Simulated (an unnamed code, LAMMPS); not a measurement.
# Ionic liquid MMIM+ dicyanamide with Li salt at 350 K (69 atoms): cost and accuracy of settings, part 4 of 4

Aim: see how far forces, energy, pressure and gap of ionic liquid MMIM+ dicyanamide with Li salt at 350 K (69 atoms) move when the settings change, and what each change costs. A setting counts as converged where the r.m.s. difference of forces stays under 1 % of the r.m.s. force.

unnamed code; Kohn-Sham DFT, PBE+D4, PAW (set soft_2), plane waves.

The cell: 23 C, 18 N, 27 H and 1 Li. The network of contacts between molecules at the start is that of the classical potential that made the cell. The density was typed from a rule of thumb and may lie off the real one at this temperature. Sampling is at Γ alone, for a cell whose shortest periodic width is 9 Å.

So far, gap on the k-mesh (eV): step 9 (what the reference run shows) 2.60. Also density (g/cm³): step 9 1.19.

## Step 10: Distances and neighbours (continued)

Bonds by pair of elements; cutoffs follow the first minimum of g(r), held within bounds set by covalent radii, and pairs that aren't listed don't count as bonded:

| pair A-B | cutoff (Å) | bonds | mean length (Å) | spread (Å) | shortest (Å) | B about A | A about B |
| --- | --- | --- | --- | --- | --- | --- | --- |
| H-C | 1.34 | 27 | 1.09 | 0.03 | 1.04 | 1 | 1.17 |
| C-C | 1.77 | 3 | 1.37 | 0.025 | 1.35 | 0.261 | 0.261 |
| C-N | 1.79 | 34 | 1.36 | 0.115 | 1.16 | 1.48 | 1.89 |
| C-Li | 2.62 | 1 | 2.52 | 0 | 2.52 | 0.043 | 1 |
| N-Li | 2.52 | 4 | 2.09 | 0.059 | 1.99 | 0.222 | 4 |

How many atoms have how many bonded neighbours:

| element | mean | 1 | 2 | 3 | 4 | 5 |
| --- | --- | --- | --- | --- | --- | --- |
| C | 2.96 | 0 | 7 | 10 | 6 | 0 |
| H | 1 | 27 | 0 | 0 | 0 | 0 |
| Li | 5 | 0 | 0 | 0 | 0 | 1 |
| N | 2.11 | 4 | 8 | 6 | 0 | 0 |

Bond angles, per cent of each kind in bins of 5°:

| angle (°) | H-C-N | C-N-C | H-C-H | N-C-N |
| --- | --- | --- | --- | --- |
| 100–105 | 3.3 | 0.0 | 11.1 | 18.2 |
| 105–110 | 36.7 | 27.3 | 50.0 | 0.0 |
| 110–115 | 20.0 | 13.6 | 33.3 | 9.1 |
| 115–120 | 13.3 | 13.6 | 5.6 | 0.0 |
| 120–125 | 10.0 | 18.2 | 0.0 | 0.0 |
| 125–130 | 13.3 | 22.7 | 0.0 | 0.0 |
| 130–135 | 3.3 | 4.5 | 0.0 | 0.0 |
| 135–140 | 0.0 | 0.0 | 0.0 | 0.0 |
| 140–145 | 0.0 | 0.0 | 0.0 | 0.0 |
| 145–150 | 0.0 | 0.0 | 0.0 | 0.0 |
| 150–155 | 0.0 | 0.0 | 0.0 | 0.0 |
| 155–160 | 0.0 | 0.0 | 0.0 | 0.0 |
| 160–165 | 0.0 | 0.0 | 0.0 | 0.0 |
| 165–170 | 0.0 | 0.0 | 0.0 | 9.1 |
| 170–175 | 0.0 | 0.0 | 0.0 | 27.3 |
| 175–180 | 0.0 | 0.0 | 0.0 | 36.4 |

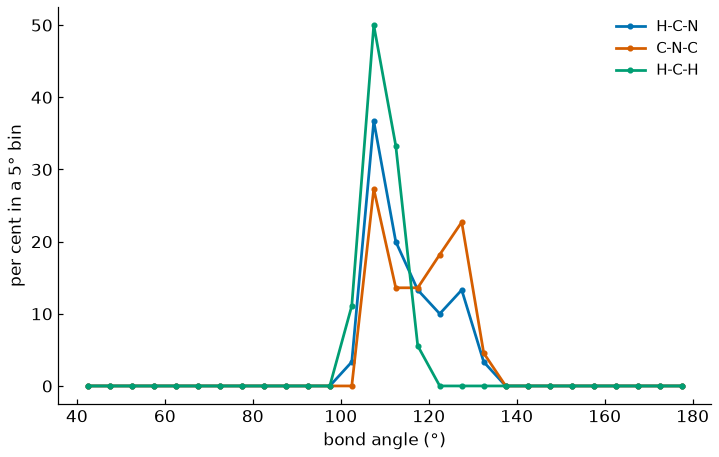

Distributions of the most common bond angles.

Bond angles (no mean is given where the spread exceeds 20°):

| angle | count | mean (°) | spread (°) |
| --- | --- | --- | --- |
| H-C-N | 30 | 115 | 8 |
| C-N-C | 22 | 118 | 8.1 |
| H-C-H | 18 | 110 | 4.1 |
| N-C-N | 11 | - | - |
| C-C-N | 6 | 106 | 2.5 |

Bond length by coordination (bonds to H left out):

| element | coordination | atoms | mean bond length (Å) |
| --- | --- | --- | --- |
| C | 2 | 7 | 1.30 |
| C | 3 | 10 | 1.43 |
| C | 4 | 6 | 1.46 |
| N | 1 | 4 | 1.17 |
| N | 2 | 8 | 1.54 |
| N | 3 | 6 | 1.40 |

Rings of the network by King's shortest-path rule, up to 12 atoms, one path for each pair of neighbours; H, halogens, alkali and alkaline-earth atoms are left out, and the last column divides by all other atoms, bonded or not:

| ring size (atoms) | rings | per network atom |
| --- | --- | --- |
| 5 | 3 | 0.073 |

With the cutoffs above, 43 % of C atoms have 3, all H atoms have 1, all Li atoms have 5 and 44 % of N atoms have 2 bonded neighbours. The H-C-N angle averages 115° with a spread of 8°. All rings counted have 5 atoms.

A closer look about C57, which bears the longest force: 9 atoms, nearest first, numbered in the order of the input, with positions taken from that point.

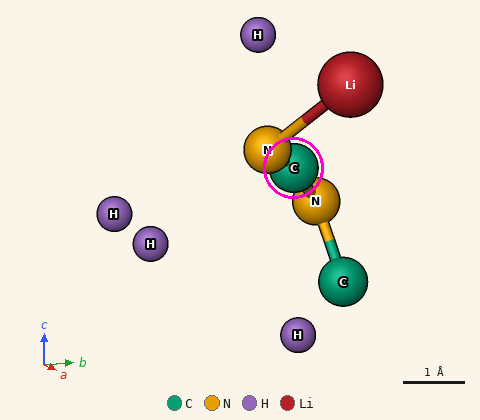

The atoms of the table, within 3.1 Å (arrows a, b, c point along x, y, z); some may hide others; the central atom is ringed.

| atom | x | y | z | distance (Å) | bonds | intrinsic-atomic-orbital charge (e) | Fx | Fy | Fz (eV/Å) |
| --- | --- | --- | --- | --- | --- | --- | --- | --- | --- |
| C57 | 0.00 | 0.00 | 0.00 | 0.00 | 2 | 0.23 | -4.47 | 3.43 | -4.73 |
| N58 | 0.78 | -0.71 | 0.47 | 1.15 | 2 | -0.44 | 1.55 | -1.34 | 1.62 |
| N56 | -1.00 | 0.72 | -0.76 | 1.45 | 2 | -0.46 | 3.71 | -1.02 | -0.48 |
| C55 | -0.48 | 1.02 | -2.05 | 2.34 | 2 | 0.19 | -0.81 | -1.50 | 4.18 |
| H10 | -1.21 | -0.23 | 2.07 | 2.41 | 1 | 0.22 | -0.12 | -0.15 | -0.81 |
| Li69 | 2.13 | 0.31 | 1.73 | 2.76 | 5 | 0.73 | -0.19 | 0.03 | 0.04 |
| H30 | -1.63 | -1.98 | -1.44 | 2.94 | 1 | 0.22 | 0.34 | -0.35 | -0.24 |
| H29 | -0.33 | -3.03 | -0.68 | 3.12 | 1 | 0.20 | 0.27 | 0.07 | -0.09 |
| H42 | 1.82 | -0.51 | -2.51 | 3.14 | 1 | 0.22 | -0.32 | -0.05 | 0.17 |

The column of bonds counts only the pairs H-C within 1.34 Å, C-C within 1.77 Å, C-N within 1.79 Å, C-Li within 2.62 Å, N-Li within 2.52 Å; other neighbours, such as metal atoms beside each other in a compound, aren't counted, and periodic images can show an atom twice.

## Step 11: Results

| Quantity | Value |
| --- | --- |
| free energy per atom | -192.9337 eV/atom |
| pressure | -3.045 GPa |
| r.m.s. force component | 1.436 eV/Å |
| gap (highest filled to lowest empty level) | 2.603 eV |
| wall time of the 5 DFT runs | 2 min |

In words: No finished run tests a higher cutoff or a denser k-mesh on its own, so convergence there is open. Of the numerical variants, cutoff 250 eV (20 %) lies over 1 %. Among the changes of functional, dispersion, potentials or spin set against this reference, functional PBE0+D4 moves the forces most, by 442 meV/Å r.m.s. (31 %). The gap changes by +1.40 eV with HSE06 (besides, the parameters of the dispersion term change with the functional).

Between filled and empty levels lie 2.60 eV (at Γ alone); a semilocal functional tends to put such gaps too low. In a disordered cell it changes from sample to sample and from frame to frame. With the cutoffs above, 43 % of C atoms have 3, all H atoms have 1, all Li atoms have 5 and 44 % of N atoms have 2 bonded neighbours.

Caveats: The force components of 1.4 eV/Å r.m.s. reflect the temperature of the frame as well as the gap between the generating potential and DFT, above all in bond lengths inside molecules. The stress is far from hydrostatic: its diagonal is -3.2, -1.4, -4.5 GPa, compression counted positive. The pressure of -3.0 GPa is that of one thermal frame, in which the classical model's bond lengths enter as well as the volume, without the kinetic term and with the strain of bonds inside molecules.

Wall times in the study that this comes from, which may hold more runs than are used here (LiH27C23N18, 69 atoms), on shared hosts:

| program | run | level | k-mesh | cutoff | hardware | wall time |
| --- | --- | --- | --- | --- | --- | --- |
| unnamed code | SCF and DOS | PBE+D4 | 1×1×1 | 420 eV | 4 threads of Arm Neoverse V2 | 5.7 s |
| unnamed code | SCF and DOS | HSE06+D4 | 1×1×1 | 420 eV | 4 threads of Arm Neoverse V2 | 48 s |
| unnamed code | SCF and DOS (altered settings) | PBE+D4 | 1×1×1 | 250 eV | 4 threads of Arm Neoverse V2 | 3.6 s |
| unnamed code | SCF and DOS | PBE0+D4 | 1×1×1 | 420 eV | 4 threads of Arm Neoverse V2 | 47 s |
| unnamed code | SCF and DOS | PBE+D4 | 1×1×1 | 870 eV | 4 threads of Arm Neoverse V2 | 15 s |

[Hosts, paths, dates, database ids (printed as entryN), source tags and the programs' standing remarks are cut or masked in the printed files.]
